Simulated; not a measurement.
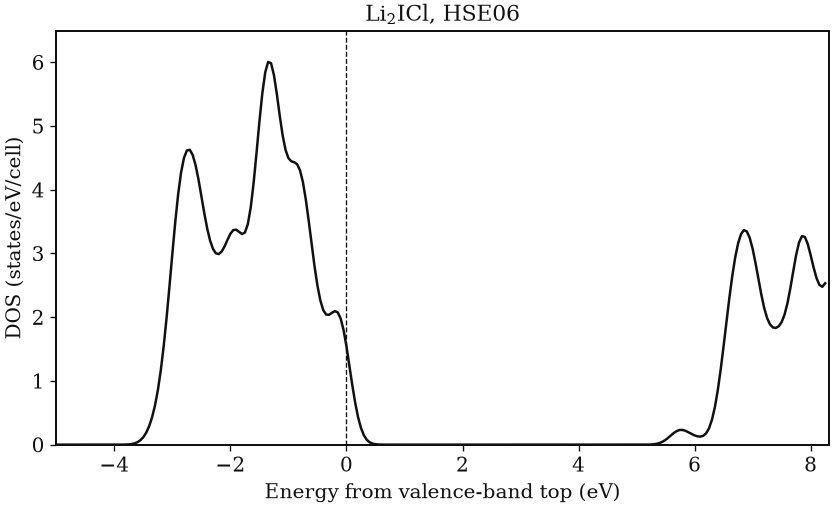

Density of states. Energies are counted from the top of the valence band. The curve is built from the levels of the k mesh with Gaussians 0.4 eV wide, which also blur the band edges.

Structure: Li$_{2}$ICl, space group P4/mmm (No. 123), 4 atoms in the cell, epitaxial (xy) strain +2.3%.

Level of theory: DFT, HSE06, plane waves, PAW, no spin polarisation, 4×4×4 k mesh, 420 eV cutoff.

Metal or insulator, going by the density of states?

Answer. There is a gap; over the k points computed it is 5.73 eV.

How wide is the upper valence band?

Answer. The upper group of valence states starts about 3.3 eV under the valence-band top, with a gap beneath it; it holds about 12 electrons a cell.

Spin-orbit coupling is left out, which matters for I.

Run time: the HSE06 single point behind this (4 atoms in its input) took 93 s of wall time on 4 threads (processor not recorded). The program was a development build.
